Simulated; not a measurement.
# Phonon-limited resistivity of Cu-Rh-Rh-Cu stack of (111) layers, part 2 of 4

Aim: how strongly do electrons couple to phonons in Cu-Rh-Rh-Cu stack of (111) layers, and what resistivity does that give?

DFT PBEsol, scalar-relativistic, plane waves, PAW; PAW set soft_1.

So far: Set-up; Rough relaxation; Relaxation.

### Step 4. Tight relaxation

Phonons are second derivatives about the minimum, so the remaining forces must be small: the thresholds are tightened.

Input file input.yaml:

```yaml
crystal:
  lattice:
    - [2.6142305391, -2.8086e-06, 0.0]
    - [-1.3071128372, 2.2639914625, 0.0]
    - [0.0, 0.0, 36.9635839278]
  atoms:
    - { symbol: Cu, position: [0.0, 0.0, 0.1513307053] }
    - { symbol: Rh, position: [0.3333333333, 0.6666666667, 0.2083436882] }
    - { symbol: Rh, position: [0.6666666667, 0.3333333333, 0.2673079703] }
    - { symbol: Cu, position: [0.0, 0.0, 0.3243209532] }
  periodic: [true, true, false]
kpoints:
  mp_grid: { grid: [12, 12, 1] }
hamiltonian:
  xc: pbesol
  pseudopotentials: { kind: paw, paw: { folder: soft_1 }, xc_functional: pbe }
scf:
  occupations: { method: methfessel_paxton, width: 0.2 }
output:
  forces: true
  stress: true
  eigenvalues: true
relax:
  adjacent_minimum: "off"
  f_tol: 0.001
  max_steps: 60
  cell: { stress_2d_tol: 0.002 }
```

On the command line:

```
$ dft run input.yaml --threads 4 --pin off --max-ram 12288MiB --backend cpu --events-out ev --progress --plain --runs-dir out
```

Numbers of over 12 decimals in the logs are rounded to 6 here.

What it wrote:

```text
[the first part of the log is left out]
  E_ewald      = 243041.899888
  E_core_change = 0.964806  (= ΣΔE_core)
  E_smearing   = -0.005241  (= −TS)
  E_closure    = 0.000000  (closes the sum)
  Σ components = -25853.571644   (vs F -25853.571644, Δ=0.00e0)
--- Forces (eV/Å), atoms counted from 1 ---
  atom   1  Cu    -0.00000000    -0.00000000     0.00004584
  atom   2  Rh     0.00000000    -0.00000000    -0.00017001
  atom   3  Rh     0.00000000     0.00000000     0.00017001
  atom   4  Cu     0.00000000     0.00000000    -0.00004584
[...]
--- Band table (eV; the first three rows and the last of 19) ---
[...]
° read free of the cell's end (the report's vacuum.weakly_bound_levels)
--- Relaxed structure (4 steps of the walk, 4 accepted, 1 SCFs on fresh bases) ---
[...]
cell:  # Å, volume = 218.6855 Å³
    - [2.613711, -2.8080601259210767e-6, 0]
    - [-1.306853, 2.263542, 0]
    - [0, 0, 36.9635839278]
  atoms:
    - { symbol: Cu, position: [0, 0, 0.151309] }
    - { symbol: Rh, position: [0.333333, 0.666667, 0.208352] }
    - { symbol: Rh, position: [0.666667, 0.333333, 0.267300] }
    - { symbol: Cu, position: [0, 0, 0.324343] }
[key lines of the parts left out:]
P = ½ c Tr σ = -0.0011 N/m
```

Elapsed: 25 s, on 4 threads of Arm Neoverse V1, shared host; peak memory 0.68 GiB.

Little changed from the start: no atom moved by 0.005 Å and no cell edge by 0.1 %.

### Step 5. Phonons by linear response: q 2×2×1, k 8×8×1

Before any scattering is computed, the phonons show whether the structure is a minimum.

Input file input.yaml:

```yaml
crystal:
  lattice:
    - [2.6137113438, -2.8081e-06, 0.0]
    - [-1.30685324, 2.2635418259, 0.0]
    - [0.0, 0.0, 36.9635839278]
  atoms:
    - { symbol: Cu, position: [0.0, 0.0, 0.1513087328] }
    - { symbol: Rh, position: [0.3333333333, 0.6666666667, 0.20835199] }
    - { symbol: Rh, position: [0.6666666667, 0.3333333333, 0.2672996685] }
    - { symbol: Cu, position: [0.0, 0.0, 0.3243429257] }
  periodic: [true, true, false]
kpoints:
  mp_grid: { grid: [8, 8, 1] }
hamiltonian:
  xc: pbesol
  pseudopotentials: { kind: paw, paw: { folder: soft_1 }, xc_functional: pbe }
scf:
  occupations: { method: methfessel_paxton, width: 0.2 }
output:
  eigenvalues: true
phonons:
  method: dfpt
  qmesh: [2, 2, 1]
  temperatures: { t_max: 1000, t_step: 50 }
  qpath:
    path:
      - [0.0, 0.0, 0.0]
      - [0.5, 0.0, 0.0]
      - [0.33333333, 0.33333333, 0.0]
      - [0.0, 0.0, 0.0]
    npoints: 10
```

What it wrote:

```text
Warning: crystal.symmetry: narrowed to the stabiliser of the run's FFT grids — unitary ops 12 → 6. A phonons.method: dfpt run fills in the rows of the dynamical matrix that it does not solve by its symmetry operations, which is exact only for operations that map its FFT grids onto themselves: filled in by any other, the frequencies could depend on the order in which like atoms are typed, or, by more than the grids' own error, on where the crystal sits among the grids' points. Excluded: 6 operations. The run can therefore solve more perturbations, solve them on more k-points, or both, and cost more. [rest of the remark cut]
[...]
Crystal: 4 atoms, lattice volume = 218.685 Å³
Basis set: ecut = 420 eV, 4377 PW (Γ), exchange–correlation on 36×36×500 points (8 copies of the dense FFT grid, shifted against one another)
Bands: 44, of which v1, the nominal top of the filled ones, is band 36 counted from 1 (35 counted from 0)
Symmetry: 12 space group operations
k-points: 10 of 64 (irreducible under 6 space group operations, time reversal used)
[...]
SCF iter   1: F=—  HF=-25857.717178 eV  |F-HF|=—  |Δ(HF+E_count)|=         —  Δρ=1.74e-1  dr2=8.28e1  ethr=3.10e-3  ⟨swp⟩=17.8  Hψ=3484  notcnv=0
[...]
SCF iter  17: F=-25853.597158 eV  HF=-25853.597158 eV  |F-HF|=6.11e-10  |Δ(HF+E_count)|=  3.27e-11  S|Δr|=    0.00e0  Δρ=3.72e-8  dr2=2.02e-12  ethr=1.00e-12  ⟨swp⟩=23.0  Hψ=4212  notcnv=0
SCF 1 converged in 17 iterations: F = -25853.597158 eV  dr2 = 2.02e-12
[...]
phonons: the bands overlap, so this run is a metal and interpolates without the dipole-dipole term. If the crystal is really an insulator or semiconductor, its LO-TO splitting is missing
NSCF: frozen V_eff on 10 k-points
WARN: eigensolver did not converge (k=1): 1 band(s) unlocked after 2 eigensolves, warm-restarted (20 sweeps on the last) at ethr=3.24e-12 eV (storage-precision floor; scheduled 1.00e-12 eV) (lowest unlocked band 43, counted from 0; max residual 7.44e-5 eV among the unlocked bands, 7.44e-5 eV over every band; other slots of this pass that fall short are told together in one closing line; warning suppressed until the next SCF loop or pass starts)
WARN: eigensolver did not converge in 3 slots of this pass, the one above among them; of largest residual over every band (k=1): 1 band(s) unlocked (lowest unlocked band 43, counted from 0; max residual 7.44e-5 eV among the unlocked bands, 7.44e-5 eV over every band); of lowest unlocked band (k=1): band 43
[...]
DFPT response loops at q = (0, 0, 0) (fractional): preconditioner auto → none (partly filled bands, converged f_vac=0.732); β = 0.50; Broyden in place of MSR1
[...]
SCF converged after 17 iterations
Stability not checked: this state was not tested for a lower state beside it, because cold or Methfessel-Paxton smearing, or corrected tetrahedra, fill the levels in a way that the test cannot read (fill_not_monotonic; see scf.lower_state_search)
Free energy (F): -25853.597158 eV
[...]
Internal energy: -25853.594862 eV  (E = F + TS)
E sigma→0 (E₀):  -25853.596584 eV
Entropy (-TS):   -0.002297 eV (-0.574 meV/atom)
Fermi energy:    -4.774258 eV
[...]
--- Band table (eV; the first three rows and the last of 10) ---
  k-point 0: bands = [... 32 lower, -6.5992, -6.5064, -6.5064, -5.5754, -5.5754, -5.4509, -4.6216, -4.6216, ... 4 higher]
  k-point 1: bands = [... 32 lower, -6.8053, -6.6724, -6.4816, -6.0412, -5.6712, -5.3371, -4.6051, -4.3386, ... 4 higher]
  k-point 2: bands = [... 32 lower, -6.6182, -6.4228, -6.1067, -6.0036, -5.5438, -4.6706, -4.6159, -2.7498, ... 4 higher]
  k-point 9: bands = [... 32 lower, -6.1250, -5.7699, -4.9892, -4.7277, -1.0290, -0.7685, 0.0043, 0.2878, ... 4 higher]
  ° read free of the cell's end (the report's vacuum.weakly_bound_levels)
--- Phonons (Γ-DFPT): 8 representative perturbations + reference (Σ response iterations 58) ---
  ASR residual: 5.956e-5 → 0.000e0 eV/Å²; symmetrization residual: 4.809e-5 eV/Å²
  The last average, over the group as it would stand without the narrowing to the FFT grids, took up to 1.876e-5 eV/Å² of the zone centre's force constants
  ASR residual per site (eV/Å²): 3.13e-5 5.96e-5 4.48e-5 1.96e-5
  Γ frequencies (cm⁻¹): 0.00 0.00 0.00 64.19 64.19 90.76 90.76 123.40 123.40 130.53 198.99 241.10
--- Phonons (arbitrary-q DFPT): 2 irreducible q on the 2×2×1 mesh ---
  q = [0.0000, 0.0000, 0.0000] (star 1, of the zone-centre solve; hermiticity 4.23e-6, symmetrization 1.93e-6, taken by the last average 1.51e-6): -0.00 -0.00 0.00 64.19 64.19 90.76 90.76 123.40 123.40 130.53 198.99 241.10
  q = [0.0000, -0.5000, 0.0000] (star 3, 12 solved perturbations in 356 linear systems a pass and spin channel, the states on 34 of 64 k-point pairs; hermiticity 8.12e-7, symmetrization 3.14e-7, taken by the last average 7.66e-7): 85.96 119.78 123.25 128.70 161.95 164.38 177.35 190.09 190.56 202.78 258.43 269.82
  sum rule: each row above includes the acoustic sum rule's correction from the zone centre's row sums; it moved no ω² by more than (0.40 cm⁻¹)²
  mesh force constants: q→R imaginary residual 1.02e-17; ASR residual 5.956e-5 → 0.000e0 eV/Å²; symmetrization residual 1.599e-14 eV/Å²
  interpolated dispersion: 31 rows × 12 modes
  density of states and harmonic sums: on the 28×28×1 q-mesh, interpolated from the force constants of a 2×2×1 supercell (no non-analytic term)
  largest difference from the sums on the solved wave vectors: F 1.34e-1 eV, S 1.95e-4 and C_V 6.10e-5 eV/K
  zero-point energy: 0.117466 eV/cell   skipped modes (ω ≤ 0): 7, of them read as no rigid motion or as one in doubt: 4 (3.827e-2 modes/cell left out, lowest -9.76 cm⁻¹)   left out of the sums: 3.51e-3 of the cell's modes: C_V's classical limit lies that fraction below 3 k_B per atom; for a crystal, a wire or a layer, F and S can be off by more, and a phonons.interpolated_qmesh denser along its periods is the remedy for the sampling
```

It took 4.1 min on 4 threads; peak memory 1.3 GiB.

This step gave:

```yaml
zero_point_energy: 0.1175 eV/cell
share_of_imaginary_modes_in_the_plain_interpolation_between_solved_wavevectors: 0.0034
highest_frequency_solved_or_plainly_interpolated: 269.8 cm⁻¹
```

Solved on the 2×2×1 mesh alone; all other wavevectors are interpolated. Phonon branches along the path, in cm⁻¹:

```tsv
point	branch 1	branch 2	branch 3	branch 4	branch 9	branch 10	branch 11	branch 12
Γ	0	0	0	64	123	130	199	241
M	86	120	123	129	191	203	258	270
K	102	102	156	156	232	242	242	255
Γ	0	0	0	64	123	130	199	241
```

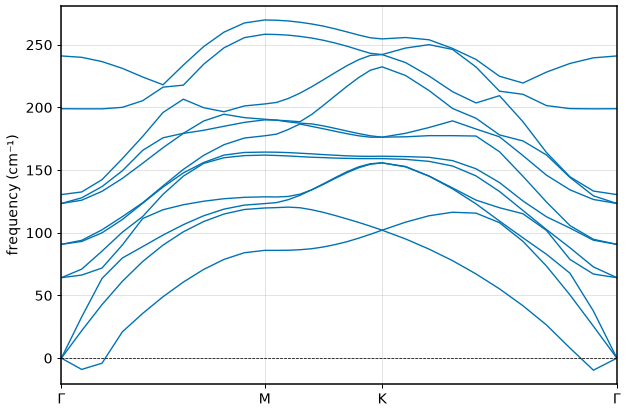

Phonon branches along the path.

Among the solved wavevectors the lowest mode, translations apart, is 64.2 cm⁻¹, so these are real on this k mesh.

### Step 6. Coupling and resistivity: q 2×2×1, k 8×8×1, scattering 12×12×1

A first run on coarse meshes.

Edit input.yaml of step 5 so:

```diff
@@ -31 +31,6 @@
     npoints: 10
+  electrical_resistivity:
+    mesh: [12, 12, 1]
+    temperatures: [20.0, 50.0, 77.0, 100.0, 150.0, 200.0, 300.0, 400.0, 600.0, 800.0]
+  superconductivity: { mesh: [12, 12, 1], eliashberg_equations: false }
+  electron_occupations: "off"
```

What it wrote:

```text
[the first part of the log is left out]
  E_hartree    = 257849.269509
  E_xc         = -537.147026
  E_vxc        = -681.388317  (∫ρ·V_xc dr)
  E_paw        = -10643.369315  (= ΣΔE_a)
  E_vpaw       = -2068.950955  (= ΣTr[D̂ρ^β])
  E_aug_tail   = 0.001980  (compensation charges beyond the density's cutoff)
  E_ewald      = 243041.899855
  E_core_change = 0.964806  (= ΣΔE_core)
  E_smearing   = -0.002297  (= −TS)
  E_closure    = -0.000000  (closes the sum)
  Σ components = -25853.597158   (vs F -25853.597158, Δ=0.00e0)
--- Band table (eV; the first three rows and the last of 10) ---
  k-point 0: bands = ["-116.6934", "-116.6934", "-83.6072", "-83.5385", "-74.2036", "-74.2036", "-74.2036", "-74.2036", "-74.1962", "-74.1962", "-51.6048", "-51.1633", "-51.1606", "-51.1606", "-51.1050", "-51.1050", "-12.9690", "-11.9769", "-10.9030", "-10.6091", "-8.0286", "-7.9808", "-7.9808", "-7.8503", "-7.8503", "-7.6685", "-7.3785", "-7.3785", "-7.3368", "-7.3368", "-7.2611", "-6.5992", "-6.5992", "-6.5064", "-6.5064", "-5.5754", "-5.5754", "-5.4509", "-4.6216", "-4.6216", "-4.4486", "-0.2295 (-0.2459°)", "-0.1374", "0.7776"]
  k-point 1: bands = ["-116.6924", "-116.6924", "-83.5890", "-83.5249", "-74.2129", "-74.2129", "-74.2059", "-74.2059", "-74.1952", "-74.1952", "-51.5800", "-51.2895", "-51.2130", "-51.1909", "-51.1453", "-51.1280", "-12.4223", "-11.5124", "-10.4893", "-10.1829", "-8.3531", "-8.3388", "-8.1905", "-7.6106", "-7.5599", "-7.5138", "-7.4867", "-7.4600", "-7.3127", "-7.2272", "-7.1788", "-6.8431", "-6.8053", "-6.6724", "-6.4816", "-6.0412", "-5.6712", "-5.3371", "-4.6051", "-4.3386", "-2.5962", "0.2134 (0.1985°)", "0.3544", "1.2176"]
  k-point 2: bands = ["-116.6899", "-116.6899", "-83.5440", "-83.4927", "-74.2354", "-74.2354", "-74.2117", "-74.2117", "-74.1925", "-74.1925", "-51.5820", "-51.5513", "-51.4066", "-51.2621", "-51.1844", "-51.1473", "-11.1695", "-10.6507", "-10.0959", "-9.6100", "-9.0893", "-8.4803", "-8.2394", "-7.7553", "-7.5888", "-7.4457", "-7.3035", "-7.2607", "-7.2115", "-6.9683", "-6.7743", "-6.7594", "-6.6182", "-6.4228", "-6.1067", "-6.0036", "-5.5438", "-4.6706", "-4.6159", "-2.7498", "-0.4849", "1.5082 (1.4990°)", "1.8108", "2.5147"]
  k-point 9: bands = ["-116.6858", "-116.6858", "-83.4566", "-83.4472", "-74.2560", "-74.2560", "-74.2392", "-74.2392", "-74.1881", "-74.1881", "-51.7999", "-51.7473", "-51.6006", "-51.5203", "-51.2554", "-51.2023", "-10.1337", "-9.7006", "-9.5629", "-9.0503", "-8.9975", "-8.5002", "-8.4624", "-7.8841", "-7.7625", "-7.4546", "-7.3821", "-7.2754", "-7.2149", "-6.8226", "-6.5251", "-6.1865", "-6.1250", "-5.7699", "-4.9892", "-4.7277", "-1.0290", "-0.7685", "0.0043", "0.2878", "2.3031", "2.8657", "2.9811", "3.4451"]
  ° read free of the cell's end (the report's vacuum.weakly_bound_levels)
--- Phonons (Γ-DFPT): 8 representative perturbations + reference (Σ response iterations 52) ---
  ASR residual: 4.812e-5 → 0.000e0 eV/Å²; symmetrization residual: 5.647e-7 eV/Å²
  The last average, over the group as it would stand without the narrowing to the FFT grids, took up to 4.714e-7 eV/Å² of the zone centre's force constants
  ASR residual per site (eV/Å²): 2.10e-5 4.81e-5 4.80e-5 2.08e-5
  Γ frequencies (cm⁻¹): 0.00 0.00 0.00 64.19 64.19 90.76 90.76 123.40 123.40 130.53 198.99 241.10
--- Phonons (arbitrary-q DFPT): 2 irreducible q on the 2×2×1 mesh ---
  q = [0.0000, 0.0000, 0.0000] (star 1, of the zone-centre solve; hermiticity 4.53e-8, symmetrization 2.27e-8, taken by the last average 3.78e-8): -0.00 -0.00 -0.00 64.19 64.19 90.76 90.76 123.40 123.40 130.53 198.99 241.10
  q = [0.0000, -0.5000, 0.0000] (star 3, 12 solved perturbations in 356 linear systems a pass and spin channel, the states on 34 of 64 k-point pairs; hermiticity 7.18e-8, symmetrization 1.47e-8, taken by the last average 1.87e-8): 85.96 119.78 123.25 128.70 161.95 164.38 177.35 190.09 190.56 202.78 258.43 269.82
  sum rule: each row above includes the acoustic sum rule's correction from the zone centre's row sums; it moved no ω² by more than (0.36 cm⁻¹)²
  mesh force constants: q→R imaginary residual 1.02e-17; ASR residual 4.812e-5 → 0.000e0 eV/Å²; symmetrization residual 1.776e-14 eV/Å²
  interpolated dispersion: 31 rows × 12 modes
  density of states and harmonic sums: on the 28×28×1 q-mesh, interpolated from the force constants of a 2×2×1 supercell (no non-analytic term)
  largest difference from the sums on the solved wave vectors: F 1.34e-1 eV, S 1.95e-4 and C_V 6.10e-5 eV/K
  zero-point energy: 0.117466 eV/cell   skipped modes (ω ≤ 0): 7, of them read as no rigid motion or as one in doubt: 4 (3.827e-2 modes/cell left out, lowest -9.76 cm⁻¹)   left out of the sums: 3.51e-3 of the cell's modes: C_V's classical limit lies that fraction below 3 k_B per atom; for a crystal, a wire or a layer, F and S can be off by more, and a phonons.interpolated_qmesh denser along its periods is the remedy for the sampling
Error: electrical resistivity: the mode of lowest frequency at the wavevector [0.0000, 0.0833, 0.0000] is imaginary, -8.77 cm⁻¹ (written negative): every mode at the wavevectors of the force constants' own supercell is real, and this one is interpolated between them; take force constants of more repeats (phonons.supercell, under dfpt phonons.qmesh), or, with a block electrical_resistivity or superconductivity, name a file of force constants under which the crystal is stable (phonons.electron_phonon_force_constants)
The harmonic force constants that this run solved are whole in <dir>
```

The job ended after 4 min (4 threads; peak memory 1.3 GiB).

The run ended with an error.

The program's message: “electrical resistivity: the mode of lowest frequency at the wavevector [0.0000, 0.0833, 0.0000] is imaginary, -8.77 cm⁻¹ (written negative): every mode at the wavevectors of the force constants' own s …”

The run stops because a mode is imaginary on the scattering mesh, where no scattering rate is defined; denser k meshes, other smearings and, between solved wavevectors, finer q meshes show whether the instability is real.

[end of part 2 of 4]

[Logs are printed without paths, hosts, clocks, repeated set-up lines and the standing remarks that a program may print on its own settings, such as how far it seeks lower states.]

[Hosts, paths, dates, database ids (printed as entryN), source tags and the programs' standing remarks are cut or masked in the printed files.]
